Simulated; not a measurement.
# Bands of 1T-PtSe₂ monolayer along high-symmetry lines in an electric field

1T-PtSe₂ monolayer, a = 3.706 Å in the plane. A PBE calculation by the program (a plane-wave cutoff of 420 eV and 12 × 12 × 1 k-points). The field stands at right angles to the layer. Each panel has its zero at its own valence-band top.

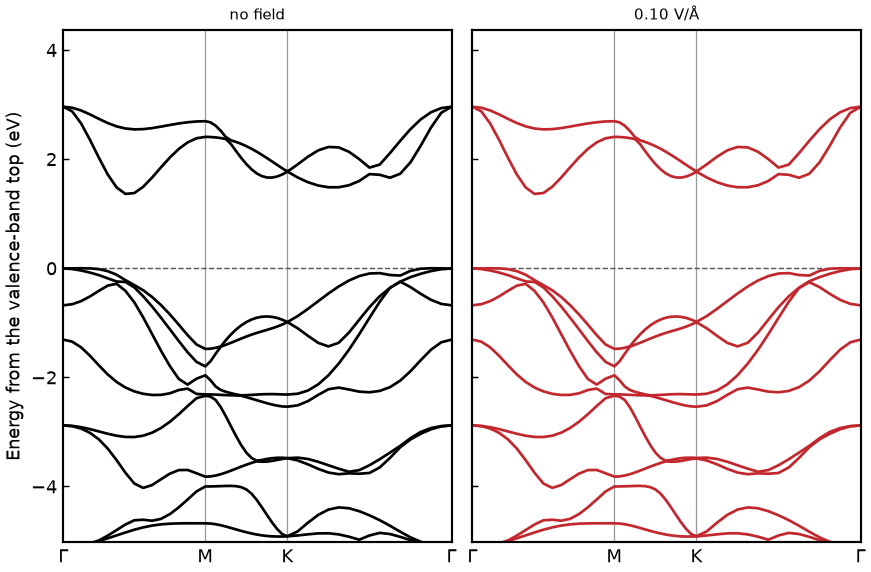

```
   field  gap on the path (eV)  smallest vertical gap (eV)                                     valence top                               conduction bottom
no field                  1.36                        1.58  between Γ and K (about 12 % of the way from Γ)  between Γ and M (about 44 % of the way from Γ)
0.10 V/Å                  1.36                        1.58  between Γ and K (about 12 % of the way from Γ)  between Γ and M (about 44 % of the way from Γ)
```

The gap on this path changes by less than 0.01 eV. Gaps from PBE tend to fall short of measured ones, often by a third or more. Spin–orbit coupling is left out.

What the underlying runs cost (PBE-D3(BJ), PtSe2, 3 atoms, k-mesh 12×12×1, cutoff 420 eV), all on 2 threads of Arm Neoverse V2, shared host:

| run | wall time |
| --- | --- |
| SCF, bands and DOS | 13 s |
| SCF and bands | 13 s |
